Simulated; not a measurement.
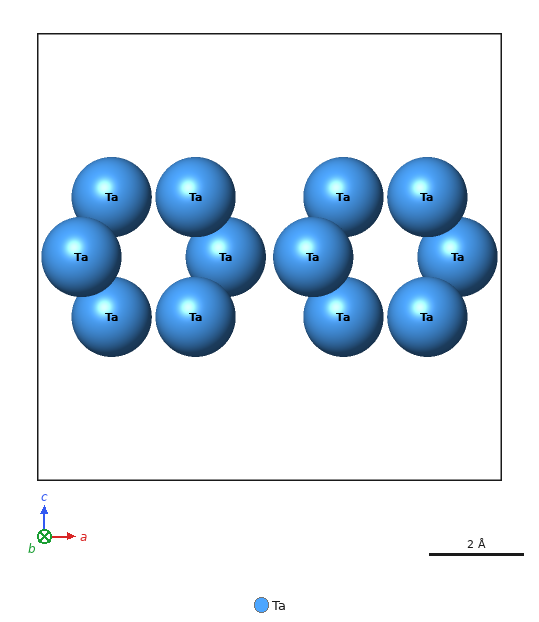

*The input geometry (spheres-only view of the 2 × 1 repeat of the cell, with the vacuum cut short, along the b axis). An atom can appear more than once, as a periodic image.*

**Single-point calculation, with input and output: Ta**

- system: Ta (slab, 6 atoms in the cell)
- method: DFT, PBEsol, all-electron LAPW, scalar-relativistic, no spin polarisation

It belongs to a series of runs on one base structure; here: vacuum of 22 Å, LAPW.

**Input file**
```yaml
crystal:
  lattice:
    - [4.9676408003, 0.0, 0.0]
    - [0.0, 5.0868250988, 0.0]
    - [0.0, 0.0, 24.5663]
  atoms:
    - { symbol: Ta, position: [0.3189631462, 0.75, 0.4477683386] }
    - { symbol: Ta, position: [0.6810368538, 0.25, 0.4477683386] }
    - { symbol: Ta, position: [0.8113262167, 0.75, 0.4999999983] }
    - { symbol: Ta, position: [0.1886737833, 0.25, 0.4999999983] }
    - { symbol: Ta, position: [0.3189631391, 0.75, 0.5522316614] }
    - { symbol: Ta, position: [0.6810368609, 0.25, 0.5522316614] }
kpoints:
  mp_grid: { grid: [8, 7, 1] }
scf:
  occupations: { method: fermi_dirac, width: 0.05 }
hamiltonian:
  xc: pbesol
  pseudopotentials: { kind: all_electron, lapw: { basis_error: 0.001 } }
output:
  forces: true
  stress: true
  eigenvalues: true
efield:
  axis: 3
  amplitude: 0
  dipole_correction: true
```

Run on 2 threads of Intel Xeon (Granite Rapids), 32 GiB of memory available, shared host.

Launch command:
```bash
dft run input.yaml --threads 2 --pin off --max-ram 4096MiB --backend cpu --events-out ev --progress --plain --runs-dir out
```

**Output**
```
LAPW: plane waves up to 9.565 Å⁻¹, error target 1.0e-3 eV per atom; small_component_spin mean_spin; Ta in spheres of 1.283 Å, 43 of its electrons in bands, Dirac shells [] (how accurate: hamiltonian.pseudopotentials.lapw.basis_error, Limitations)
Engine: dft, x86_64-unknown-linux-gnu
Pseudopotentials: kind: all_electron
Pseudopotential: Ta, LAPW, valence charge 43, lapw/all_electron/scalar/gaussian/Ta, Koelling and Harmon's equation, gaussian nucleus
Functional definition: PBEsol
  exchange = pbesol_x
  correlation = pbesol_c
Crystal: 6 atoms, lattice volume = 620.779 Å³
Basis set: ecut = 348.58694454452143 eV, 9203 PW (Γ), exchange–correlation at level 2
Bands: 155, of which v1, the nominal top of the filled ones, is band 129 counted from 1 (128 counted from 0)
Symmetry: 4 space group operations
k-points: 20 of 56
Non-local potential: Ta, projectors of the file, none
Initial density: superposition of atomic densities (neutral atoms: chi_scale 0, normalization atom)
Initial wavefunctions: plane waves of lowest kinetic energy (no species holds an atomic orbital)
Functional: x = pbesol(κ = 0.804, μ = 0.12345679012345678), c = pbesol(β = 0.046)
iter 1 solved again at ethr=1.22e-2 eV; its pass at ethr=1.00e-1 eV (dr2=3.16e1 eV) is discarded
SCF iter   1: F=—  HF=-2546657.877627 eV  |F-HF|=—  |Δ(HF+E_count)|=         —  Δρ=2.88e-2  dr2=3.16e1  ethr=1.22e-2  p=0.000 e·Å  D=1.63e-14 V/Å  ΔV_dip=-0.00 eV  dr2_dipole=4.70e-14  V_vac-E_F(+/−)=6.90/6.90 eV  ⟨swp⟩=2.1  Hψ=19024  notcnv=0
efield: sawtooth ramp at fractional position 0.9500 (placed from the atoms, in the widest stretch of the axis that holds none; the zero of the levels goes with the place), width 0.1000; the density the first Hamiltonian is built on has a dipole p = 0.000 e·Å; the dipole correction subtracts the counter field D = 2.10e-13 V/Å, which shifts the + side's vacuum level by -0.00 eV against the − side's; the planar-averaged density in the ramp window peaks in size at 5.2e-7 e/Å³
preconditioner: auto → LDOS  [metal: Δε(μ)=0.026 eV  Ē_g=23.150 eV  σ=0.050 eV  W_gap=0.13  n_scr=130 (ndim 8)  ℏωp=18.3 eV  f_vac=0.753  D(μ)=6.38/eV (n_scr^D=26)  β→1.0]
SCF iter   2: F=—  HF=-2546654.213964 eV  |F-HF|=—  |Δ(HF+E_count)|=    3.66e0  Δρ=2.63e-2  dr2=2.27e1  ethr=1.22e-2  p=-0.000 e·Å  D=-8.99e-9 V/Å  ΔV_dip=0.00 eV  dr2_dipole=5.84e-14  V_vac-E_F(+/−)=2.33/2.33 eV  ⟨swp⟩=3.0  Hψ=9531  notcnv=0
iter 3 solved again at ethr=5.29e-4 eV; its pass at ethr=8.78e-3 eV (dr2=1.36e0 eV) is discarded
SCF iter   3: F=—  HF=-2546651.354711 eV  |F-HF|=—  |Δ(HF+E_count)|=    2.86e0  Δρ=5.80e-3  dr2=1.37e0  ethr=5.29e-4  p=-0.000 e·Å  D=-2.26e-9 V/Å  ΔV_dip=0.00 eV  dr2_dipole=7.01e-15  V_vac-E_F(+/−)=4.42/4.42 eV  ⟨swp⟩=2.0  Hψ=15745  notcnv=0
SCF iter   4: F=—  HF=-2546651.126953 eV  |F-HF|=—  |Δ(HF+E_count)|=         —  Δρ=1.41e-3  dr2=4.68e-2  ethr=5.29e-4  p=0.000 e·Å  D=2.78e-10 V/Å  ΔV_dip=-0.00 eV  dr2_dipole=6.02e-16  V_vac-E_F(+/−)=3.91/3.91 eV  ⟨swp⟩=3.0  Hψ=9744  notcnv=0
the basis was enlarged: its passes take 1.9 MiB over the memory plan, 2 of 2 planned eigensolver slots
SCF iter   5: F=—  HF=-2546651.122690 eV  |F-HF|=—  |Δ(HF+E_count)|=   4.26e-3  Δρ=6.55e-4  dr2=6.25e-3  ethr=1.81e-5  p=0.000 e·Å  D=4.88e-10 V/Å  ΔV_dip=-0.00 eV  dr2_dipole=1.80e-16  V_vac-E_F(+/−)=3.77/3.77 eV  ⟨swp⟩=3.0  Hψ=9760  notcnv=0
SCF iter   6: F=—  HF=-2546651.118285 eV  |F-HF|=—  |Δ(HF+E_count)|=   4.40e-3  Δρ=2.75e-4  dr2=8.67e-4  ethr=2.42e-6  p=0.000 e·Å  D=8.92e-10 V/Å  ΔV_dip=-0.00 eV  dr2_dipole=5.27e-17  V_vac-E_F(+/−)=3.76/3.76 eV  ⟨swp⟩=2.0  Hψ=9264  notcnv=0
SCF iter   7: F=—  HF=-2546651.118131 eV  |F-HF|=—  |Δ(HF+E_count)|=   1.54e-4  Δρ=7.93e-5  dr2=8.12e-5  ethr=3.36e-7  p=0.000 e·Å  D=1.22e-9 V/Å  ΔV_dip=-0.00 eV  dr2_dipole=6.28e-18  V_vac-E_F(+/−)=3.75/3.75 eV  ⟨swp⟩=3.0  Hψ=9519  notcnv=0
SCF iter   8: F=—  HF=-2546651.118135 eV  |F-HF|=—  |Δ(HF+E_count)|=   4.05e-6  Δρ=3.09e-5  dr2=3.17e-5  ethr=3.15e-8  p=0.000 e·Å  D=1.37e-9 V/Å  ΔV_dip=-0.00 eV  dr2_dipole=1.11e-18  V_vac-E_F(+/−)=3.75/3.75 eV  ⟨swp⟩=3.0  Hψ=9536  notcnv=0
SCF iter   9: F=—  HF=-2546651.118135 eV  |F-HF|=—  |Δ(HF+E_count)|=   2.00e-7  Δρ=1.17e-5  dr2=5.31e-6  ethr=1.23e-8  p=0.000 e·Å  D=1.45e-9 V/Å  ΔV_dip=-0.00 eV  dr2_dipole=3.43e-19  V_vac-E_F(+/−)=3.74/3.74 eV  ⟨swp⟩=3.0  Hψ=9406  notcnv=0
SCF iter  10: F=—  HF=-2546651.118135 eV  |F-HF|=—  |Δ(HF+E_count)|=   4.27e-7  Δρ=5.98e-6  dr2=4.27e-7  ethr=2.06e-9  p=0.000 e·Å  D=1.50e-9 V/Å  ΔV_dip=-0.00 eV  dr2_dipole=2.80e-20  V_vac-E_F(+/−)=3.74/3.74 eV  ⟨swp⟩=3.0  Hψ=9570  notcnv=0
SCF iter  11: F=-2546651.118136 eV  HF=-2546651.118136 eV  |F-HF|=1.56e-7  |Δ(HF+E_count)|=   4.80e-7  Δρ=2.71e-6  dr2=9.25e-8  ethr=1.66e-10  p=0.000 e·Å  D=1.53e-9 V/Å  ΔV_dip=-0.00 eV  dr2_dipole=3.36e-21  V_vac-E_F(+/−)=3.74/3.74 eV  ⟨swp⟩=3.0  Hψ=9568  notcnv=0
SCF 1 converged in 11 iterations: F = -2546651.118136 eV  dr2 = 9.25e-8
```

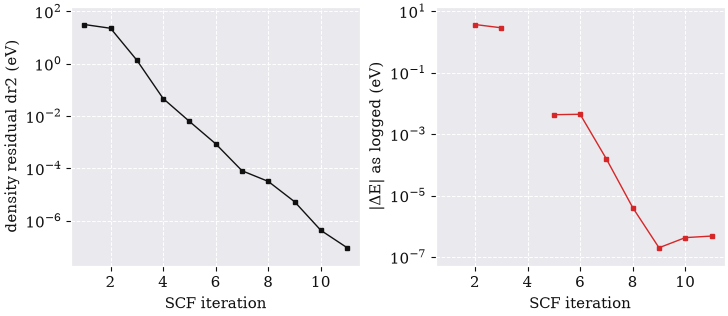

*Convergence of the self-consistent field: density residual dr2 and size of the energy change against the SCF iteration.*

The residual falls at every step.

```
SCF converged after 11 iterations
Free energy (F): -2546651.118136 eV
Harris-Foulkes:  -2546651.118136 eV  (|F-HF|=1.56e-7)
Internal energy: -2546651.042075 eV  (E = F + TS)
E sigma→0 (E₀):  -2546651.080106 eV
Entropy (-TS):   -0.076060 eV (-12.677 meV/atom)
Fermi energy:    1.367326 eV
Dipole field:    D = 0.000000 V/Å  (p = 0.000000 e·Å, saw-weighted, corrected)
Work function:   Φ+ = 3.7377 eV   Φ− = 3.7377 eV
Levels:          The Fermi level and band energies are counted from a zero that moves with the ramp; work functions are not
--- Per-component energies (eV) ---
  E_band       = -30572.153250
  E_kinetic    = 2842488.940453
  E_xc         = -50968.574935
  E_efield     = 0.000000  (sawtooth field / dipole correction)
  E_electrostatic = -5338171.407593  (all electrons and nuclei)
  E_smearing   = -0.076060  (= −TS)
  E_closure    = 0.000000  (closes the sum)
  E_atoms      = -2546597.457036  (free atoms, spherical and without spin; not in F)
  Σ components = -2546651.118136   (vs F -2546651.118136, Δ=0.00e0)
  Basis errors (estimates in eV, not in F): energy 4.6e-4 per atom: plane waves 4.2e-4 (2.4e-4 summed), levels above the bands 6.6e-53, relativity 6.2e-8, radial functions 4.1e-5, core shells 4.0e-7; eigenvalues (radial functions only) 4.7e-7; not estimated: angular momenta, meshes, grids; target (lapw.basis_error) 1.0e-3; muffin-tin radii Ta 1.283 Å
--- Forces (eV/Å), atoms counted from 1 ---
  atom   1  Ta    -0.00464271     0.00000000    -0.01955497
  atom   2  Ta     0.00464271     0.00000000    -0.01955497
  atom   3  Ta    -0.00353026     0.00000000     0.00000046
  atom   4  Ta     0.00353026     0.00000000     0.00000046
  atom   5  Ta    -0.00464240     0.00000000     0.01955451
  atom   6  Ta     0.00464240     0.00000000     0.01955451
  max |Σ_I F_I| component: 6.50e-11 eV/Å
--- Stress (GPa, compression-positive) ---
       -2.563116       0.000000       0.000000
        0.000000      -3.002943       0.000000
        0.000000       0.000000       0.027063
  P = ⅓ Tr σ = -1.8463 GPa (-18.463 kbar)
--- Band table (eV; the first three rows and the last of 20) ---
  k-point 0: bands = ["-393.3285", "-393.3285", "-393.3285", "-393.3285", "-393.2887", "-393.2887", "-393.2887", "-393.2887", "-393.2858", "-393.2858", "-393.2858", "-393.2858", "-393.1121", "-393.1121", "-393.1028", "-393.1028", "-393.0975", "-393.0975", "-215.1012", "-215.1012", "-215.1011", "-215.1011", "-215.0950", "-215.0950", "-215.0950", "-215.0950", "-215.0789", "-215.0789", "-215.0788", "-215.0788", "-215.0571", "-215.0571", "-215.0571", "-215.0571", "-215.0438", "-215.0438", "-215.0438", "-215.0438", "-214.9008", "-214.9008",
      "-214.8876", "-214.8876", "-214.8814", "-214.8814", "-214.8654", "-214.8654", "-214.8643", "-214.8643", "-66.3516", "-66.3141", "-66.2403", "-66.2236", "-66.0843", "-66.0780", "-33.4458", "-33.3592", "-33.3094", "-33.2709", "-33.2001", "-32.9023", "-32.8231", "-32.7817", "-32.7369", "-32.7014", "-32.5968", "-32.5505", "-32.4199", "-32.3843", "-32.3545", "-32.3540", "-32.2297", "-32.1753", "-18.1837", "-18.1790", "-18.1772", "-18.1743", "-18.1710", "-18.1696", "-18.1665", "-18.1569",
      "-18.1536", "-18.1531", "-18.1525", "-18.1460", "-18.1453", "-18.1436", "-18.1377", "-18.1290", "-18.1289", "-18.1272", "-18.1267", "-18.1182", "-18.1108", "-18.1097", "-18.1067", "-18.1038", "-18.0981", "-18.0978", "-18.0948", "-18.0943", "-17.9637", "-17.9627", "-17.9570", "-17.9570", "-17.9512", "-17.9431", "-17.9414", "-17.9382", "-17.9353", "-17.9351", "-17.9349", "-17.9321", "-17.9235", "-17.9215", "-5.4168", "-2.1735", "-2.0608", "-2.0575", "-1.2922", "-0.7724",
      "-0.4493", "-0.4390", "0.1436", "0.3063", "0.7045", "0.9052", "0.9677", "0.9850", "1.1382", "1.5706", "2.1223", "2.2272", "2.2770", "2.5069", "2.7102", "2.8539", "3.0626", "3.1665", "3.2833", "3.7804", "4.3271", "4.4079", "4.5267", "4.5511", "4.6756", "4.8615", "5.1447", "5.2083", "6.0033", "6.1447", "6.2875", "6.3396", "6.7030", "7.0953", "7.5146"]
  k-point 1: bands = ["-393.3285", "-393.3285", "-393.3285", "-393.3285", "-393.2887", "-393.2887", "-393.2887", "-393.2887", "-393.2858", "-393.2858", "-393.2858", "-393.2858", "-393.1121", "-393.1121", "-393.1028", "-393.1028", "-393.0975", "-393.0975", "-215.1012", "-215.1012", "-215.1011", "-215.1011", "-215.0950", "-215.0950", "-215.0950", "-215.0950", "-215.0789", "-215.0789", "-215.0788", "-215.0788", "-215.0571", "-215.0571", "-215.0571", "-215.0571", "-215.0438", "-215.0438", "-215.0438", "-215.0438", "-214.9008", "-214.9008",
      "-214.8876", "-214.8876", "-214.8814", "-214.8814", "-214.8654", "-214.8654", "-214.8643", "-214.8643", "-66.3493", "-66.3154", "-66.2395", "-66.2244", "-66.0845", "-66.0788", "-33.4417", "-33.3831", "-33.3261", "-33.2275", "-33.1999", "-32.8646", "-32.8642", "-32.7870", "-32.7346", "-32.6942", "-32.5646", "-32.5489", "-32.4288", "-32.3927", "-32.3835", "-32.3504", "-32.2271", "-32.1781", "-18.1833", "-18.1787", "-18.1774", "-18.1745", "-18.1710", "-18.1695", "-18.1659", "-18.1574",
      "-18.1533", "-18.1528", "-18.1524", "-18.1466", "-18.1451", "-18.1435", "-18.1375", "-18.1307", "-18.1277", "-18.1268", "-18.1265", "-18.1185", "-18.1114", "-18.1080", "-18.1064", "-18.1027", "-18.0999", "-18.0974", "-18.0958", "-18.0940", "-17.9636", "-17.9625", "-17.9581", "-17.9575", "-17.9499", "-17.9427", "-17.9411", "-17.9387", "-17.9355", "-17.9354", "-17.9352", "-17.9322", "-17.9236", "-17.9217", "-5.2380", "-2.2488", "-2.0874", "-1.9919", "-1.2710", "-0.7361",
      "-0.5197", "-0.3800", "0.0694", "0.2862", "0.4279", "0.7210", "0.8609", "1.0534", "1.2756", "1.4319", "1.8017", "2.2338", "2.2842", "2.3417", "2.6964", "2.9679", "2.9725", "3.1211", "3.5891", "4.1324", "4.3006", "4.5556", "4.5679", "4.6603", "4.8030", "4.8375", "5.2588", "5.2872", "5.9050", "6.0630", "6.2790", "6.4479", "7.1146", "7.1263", "7.6111"]
  k-point 2: bands = ["-393.3285", "-393.3285", "-393.3285", "-393.3285", "-393.2887", "-393.2887", "-393.2887", "-393.2887", "-393.2858", "-393.2858", "-393.2858", "-393.2858", "-393.1121", "-393.1121", "-393.1028", "-393.1028", "-393.0975", "-393.0975", "-215.1012", "-215.1012", "-215.1011", "-215.1011", "-215.0950", "-215.0950", "-215.0950", "-215.0950", "-215.0789", "-215.0789", "-215.0788", "-215.0788", "-215.0571", "-215.0571", "-215.0571", "-215.0571", "-215.0438", "-215.0438", "-215.0438", "-215.0438", "-214.9008", "-214.9008",
      "-214.8876", "-214.8876", "-214.8814", "-214.8814", "-214.8654", "-214.8654", "-214.8643", "-214.8643", "-66.3431", "-66.3196", "-66.2372", "-66.2268", "-66.0848", "-66.0807", "-33.4335", "-33.4098", "-33.3485", "-33.2585", "-33.0819", "-32.9086", "-32.8395", "-32.7878", "-32.7331", "-32.6615", "-32.5326", "-32.5263", "-32.4907", "-32.4585", "-32.3782", "-32.3442", "-32.2198", "-32.1859", "-18.1825", "-18.1791", "-18.1772", "-18.1751", "-18.1709", "-18.1696", "-18.1643", "-18.1587",
      "-18.1527", "-18.1523", "-18.1519", "-18.1479", "-18.1446", "-18.1435", "-18.1367", "-18.1325", "-18.1274", "-18.1269", "-18.1247", "-18.1194", "-18.1110", "-18.1053", "-18.1052", "-18.1029", "-18.1002", "-18.0982", "-18.0976", "-18.0942", "-17.9632", "-17.9621", "-17.9599", "-17.9588", "-17.9474", "-17.9417", "-17.9402", "-17.9401", "-17.9367", "-17.9363", "-17.9348", "-17.9327", "-17.9235", "-17.9222", "-4.7271", "-2.4397", "-2.1867", "-1.7712", "-1.3363", "-0.9582",
      "-0.6923", "-0.2105", "-0.0814", "-0.0646", "0.5245", "0.5672", "0.7634", "0.9463", "1.0530", "1.4172", "1.5228", "1.9566", "2.1728", "2.3050", "2.4518", "3.1990", "3.3209", "3.3708", "3.6760", "4.2126", "4.4538", "4.4798", "4.7802", "4.8658", "5.0838", "5.3255", "5.5206", "5.5791", "5.8051", "5.8924", "6.5252", "6.6682", "6.7649", "7.0323", "7.5765"]
  k-point 19: bands = ["-393.3285", "-393.3285", "-393.3285", "-393.3285", "-393.2887", "-393.2887", "-393.2887", "-393.2887", "-393.2858", "-393.2858", "-393.2858", "-393.2858", "-393.1121", "-393.1121", "-393.1028", "-393.1028", "-393.0975", "-393.0975", "-215.1012", "-215.1012", "-215.1011", "-215.1011", "-215.0950", "-215.0950", "-215.0950", "-215.0950", "-215.0789", "-215.0789", "-215.0788", "-215.0788", "-215.0571", "-215.0571", "-215.0571", "-215.0571", "-215.0438", "-215.0438", "-215.0438", "-215.0438", "-214.9008", "-214.9008",
      "-214.8876", "-214.8876", "-214.8814", "-214.8814", "-214.8654", "-214.8654", "-214.8643", "-214.8643", "-66.3236", "-66.3192", "-66.2337", "-66.2301", "-66.0950", "-66.0912", "-33.5469", "-33.5301", "-33.0895", "-33.0690", "-32.9959", "-32.9681", "-32.8241", "-32.7454", "-32.6481", "-32.6167", "-32.5939", "-32.5214", "-32.5145", "-32.4773", "-32.4105", "-32.4031", "-32.3379", "-32.3218", "-18.1807", "-18.1797", "-18.1763", "-18.1754", "-18.1683", "-18.1681", "-18.1632", "-18.1609",
      "-18.1523", "-18.1517", "-18.1504", "-18.1491", "-18.1421", "-18.1418", "-18.1361", "-18.1350", "-18.1260", "-18.1260", "-18.1218", "-18.1202", "-18.1088", "-18.1057", "-18.1043", "-18.1012", "-18.1011", "-18.0984", "-18.0983", "-18.0964", "-17.9625", "-17.9622", "-17.9613", "-17.9613", "-17.9469", "-17.9447", "-17.9407", "-17.9394", "-17.9380", "-17.9374", "-17.9335", "-17.9319", "-17.9230", "-17.9215", "-3.0359", "-2.9750", "-2.1141", "-1.9845", "-1.9532", "-1.7033",
      "-1.0541", "-0.6922", "-0.0265", "0.0370", "0.0975", "0.3221", "0.4329", "0.5274", "1.2556", "1.3582", "1.4632", "1.5516", "3.1420", "3.2641", "3.4690", "3.5400", "3.9939", "4.0629", "4.3490", "4.5476", "4.6676", "4.6995", "4.7732", "4.8343", "4.9005", "4.9643", "5.4206", "5.7625", "6.6503", "6.9603", "6.9823", "7.0642", "7.3466", "7.4010", "7.4472"]
```

**Summary**

| quantity | value |
| --- | --- |
| outcome | converged |
| electrons in bands (core shells apart) | 258 |
| free energy | −2546651.1181 eV |
| Fermi energy | 1.367 eV |
| largest force (length of the vector) | 0.020 eV/Å |
| wall time | 7.8 min (CPU time 16 min) |
| peak memory | 3 GiB |

**Notes**

Spin–orbit coupling is left out, which matters for Ta.
